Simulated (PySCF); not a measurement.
## NMR shielding calculation of C₉H₉FN₂

- system: C₉H₉FN₂, SMILES CCc1cn2c(F)cccc2n1
- method: GIAO PBE0/pcSseg-1 NMR shielding, non-relativistic, gas phase (PySCF 2.14.0)

The geometry comes from this level: GFN2-xTB. It belongs to a series of runs on one base structure; here: constitutional isomer. Figures and captions count atoms from 1; the log counts them from 0 in places.

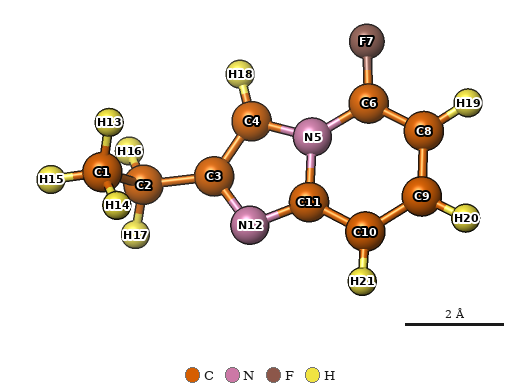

Figure 1. The input geometry (ball-and-stick view, seen at a tilt; atoms are numbered from 1 in the order of the input). Bond lengths as drawn: C–C 1.36 to 1.53 Å, C–F 1.34 Å, C–H 1.07 to 1.09 Å and C–N 1.31 to 1.41 Å.

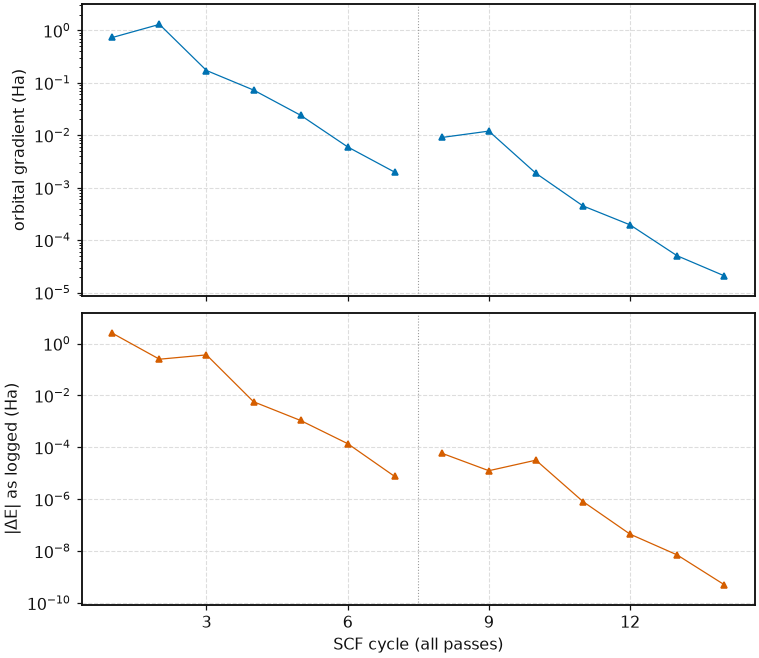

Figure 2. Convergence of the self-consistent field: orbital gradient and size of the energy change against the SCF cycle. The dotted line marks the change from a coarse to the final integration grid. The first 7 cycles use a coarse grid, the final grid takes over at cycle 8, and the field converges after 14 cycles in all.

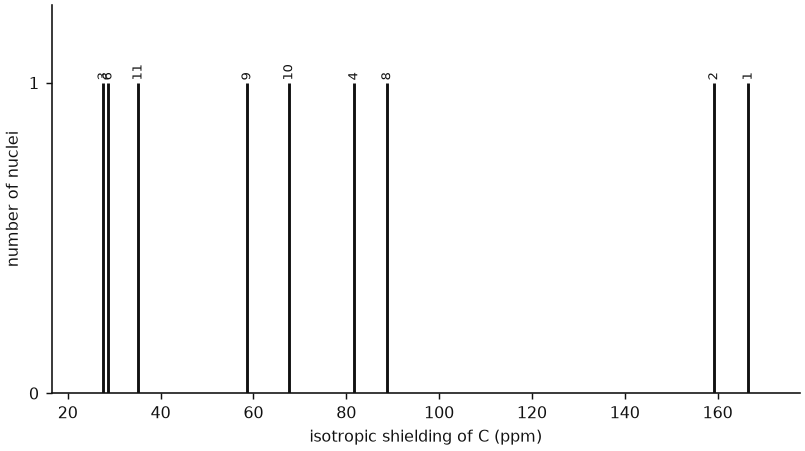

Figure 3. Isotropic shieldings of the carbon nuclei in this fixed geometry, labelled by atom number; shielding grows to the right, so chemical shift grows to the left. The least shielded is C3 (27.6 ppm), the most shielded C1 (166.6 ppm).

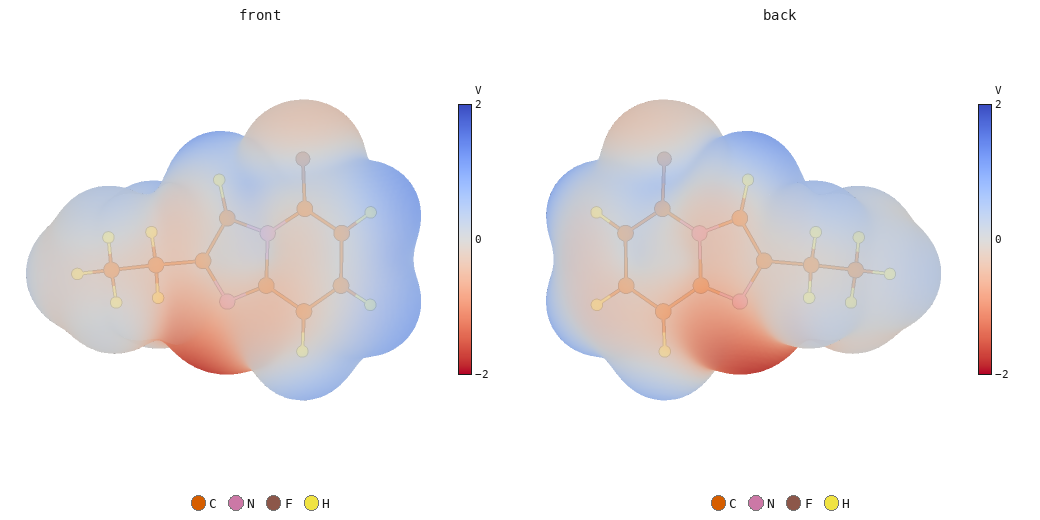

Figure 4. The molecular electrostatic potential painted on the density surface at 0.001 e/bohr³, seen at a tilt and from behind; red is negative and blue positive. A positive charge is drawn to the negative regions and a negative charge to the positive ones.

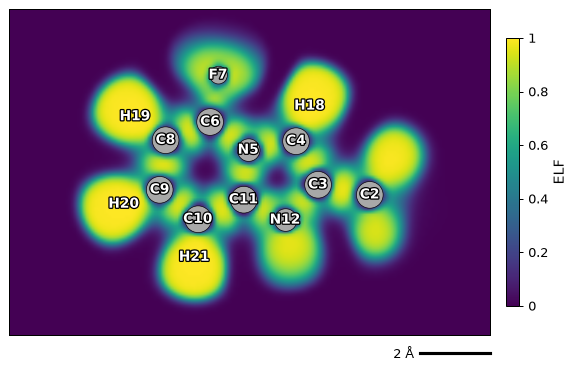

Figure 5. Electron localisation function on the plane of atoms C3, C4 and H18. Grey discs, where drawn, cover atomic cores. Atoms in the plane: C, N, F and H. C–N (1.31 Å): the ELF peaks at about 0.90 between the atoms; a multiple bond by its length, whose ELF region spreads away from the axis. C–C (1.36 Å): the ELF peaks at about 0.95 between the atoms (a double or triple bond). C–H (1.07 Å): the ELF climbs to about 1 towards the hydrogen, as it does in any bond to H; a covalent bond by its length. C–N (1.36 Å): the ELF peaks at about 0.95 between the atoms, which marks localised, shared-pair bonding.

The input that produced these results follows, with the program's output.

### The input
```
{"job": {"kind": "nmr", "xc": "PBE0", "basis": "pcSseg-1"}, "charge": 0, "multiplicity": 1}
C     -3.324380    -0.251519     0.649408
C     -2.596814    -0.325877    -0.694715
C     -1.128624    -0.161089    -0.507070
C     -0.390522     1.000197    -0.593458
N      0.894507     0.653671    -0.306730
C      2.046357     1.350958    -0.239931
F      1.952379     2.667311    -0.498543
C      3.225185     0.752780     0.072183
C      3.239905    -0.634136     0.332992
C      2.088371    -1.366821     0.273132
C      0.882469    -0.730135    -0.051652
N     -0.337062    -1.205647    -0.175534
H     -3.164577     0.718278     1.116091
H     -2.947931    -1.023189     1.316022
H     -4.392788    -0.397808     0.509354
H     -2.968122     0.454872    -1.361065
H     -2.781224    -1.299705    -1.149951
H     -0.675194     2.003378    -0.834221
H      4.125143     1.341677     0.115498
H      4.177175    -1.104778     0.581327
H      2.066827    -2.425474     0.467121
```

The first line tells a small driver script what to run in PySCF; the rest is the geometry in Å.

Launch command:
```bash
OMP_NUM_THREADS=1 python <driver script> task.json out
```

### What the program printed
```
coarse grid: 18568 points
cycle   1  E = -556.8308310992  dE =  2.508e+00  |g| = 7.330e-01  |ddm| = 4.523e+00
cycle   2  E = -556.5813037697  dE =  2.495e-01  |g| = 1.304e+00  |ddm| = 1.876e+00
cycle   3  E = -556.9475463711  dE = -3.662e-01  |g| = 1.719e-01  |ddm| = 1.347e+00
cycle   4  E = -556.9532589187  dE = -5.713e-03  |g| = 7.284e-02  |ddm| = 2.100e-01
cycle   5  E = -556.9543398357  dE = -1.081e-03  |g| = 2.408e-02  |ddm| = 9.342e-02
cycle   6  E = -556.9544782624  dE = -1.384e-04  |g| = 5.993e-03  |ddm| = 2.915e-02
cycle   7  E = -556.9544857522  dE = -7.490e-06  |g| = 1.976e-03  |ddm| = 6.066e-03
final grid: 182808 points
cycle   8  E = -557.0292030579  dE = -5.912e-05  |g| = 9.070e-03  |ddm| = 5.007e-02
cycle   9  E = -557.0291905500  dE =  1.251e-05  |g| = 1.200e-02  |ddm| = 1.975e-02
cycle  10  E = -557.0292224427  dE = -3.189e-05  |g| = 1.882e-03  |ddm| = 1.151e-02
cycle  11  E = -557.0292232530  dE = -8.103e-07  |g| = 4.490e-04  |ddm| = 2.008e-03
cycle  12  E = -557.0292232978  dE = -4.480e-08  |g| = 1.955e-04  |ddm| = 5.847e-04
cycle  13  E = -557.0292233049  dE = -7.091e-09  |g| = 5.035e-05  |ddm| = 1.954e-04
cycle  14  E = -557.0292233054  dE = -5.059e-10  |g| = 2.088e-05  |ddm| = 6.461e-05
converged SCF energy = -557.0292233054

GIAO shielding tensors (ppm)
atom      isotropic    diamagn.    paramagn.     s11        s22        s33       span
  0 C      166.615     245.871     -79.256    154.128    159.564    186.153     32.025
  1 C      159.193     246.246     -87.053    148.541    155.619    173.419     24.878
  2 C       27.629     265.468    -237.839    -42.628      3.332    122.184    164.812
  3 C       81.663     254.541    -172.879      9.876     93.572    141.540    131.664
  4 N       45.059     343.001    -297.942    -19.325    -11.173    165.674    184.999
  5 C       28.727     247.758    -219.030    -43.851     52.243     77.790    121.642
  6 F      281.008     476.238    -195.229    217.656    303.918    321.452    103.796
  7 C       88.769     258.057    -169.288     14.507     80.413    171.388    156.881
  8 C       58.645     252.995    -194.350    -47.570     47.108    176.398    223.969
  9 C       67.651     250.993    -183.342    -26.269     58.857    170.365    196.634
 10 C       35.178     253.474    -218.296    -38.221     40.380    103.375    141.596
 11 N      -16.314     335.748    -352.062   -206.279    -63.298    220.633    426.912
 12 H       30.662      30.033       0.629     26.053     30.083     35.851      9.798
 13 H       30.089      29.915       0.174     25.117     29.828     35.321     10.204
 14 H       30.333      26.497       3.836     26.340     26.556     38.103     11.762
 15 H       28.925      30.405      -1.480     24.059     28.501     34.216     10.157
 16 H       28.650      29.896      -1.246     24.311     27.446     34.195      9.884
 17 H       24.286      35.275     -10.989     18.980     25.049     28.830      9.851
 18 H       25.015      28.413      -3.398     20.405     26.718     27.921      7.516
 19 H       24.318      28.595      -4.277     20.397     25.732     26.825      6.428
 20 H       24.021      30.592      -6.571     19.305     25.144     27.613      8.309
```

### Summary

```json
{"quantity": "outcome", "value": "converged"}
{"quantity": "total energy", "value": "−557.029223 hartree"}
{"quantity": "HOMO", "value": "−6.26 eV"}
{"quantity": "LUMO", "value": "−0.94 eV"}
{"quantity": "dipole moment", "value": "1.57 D"}
{"quantity": "isotropic shielding, C", "value": "27.6 to 166.6 ppm"}
{"quantity": "isotropic shielding, N", "value": "−16.3 to 45.1 ppm"}
{"quantity": "isotropic shielding, F", "value": "281.0 ppm"}
{"quantity": "isotropic shielding, H", "value": "24.0 to 30.7 ppm"}
{"quantity": "hardware", "value": "1 CPU thread, shared host"}
{"quantity": "wall time", "value": "2.1 min"}
{"quantity": "peak memory", "value": "1.1 GiB"}
```

Hardware used: one thread of Arm Neoverse N1. The machine was shared with other jobs.
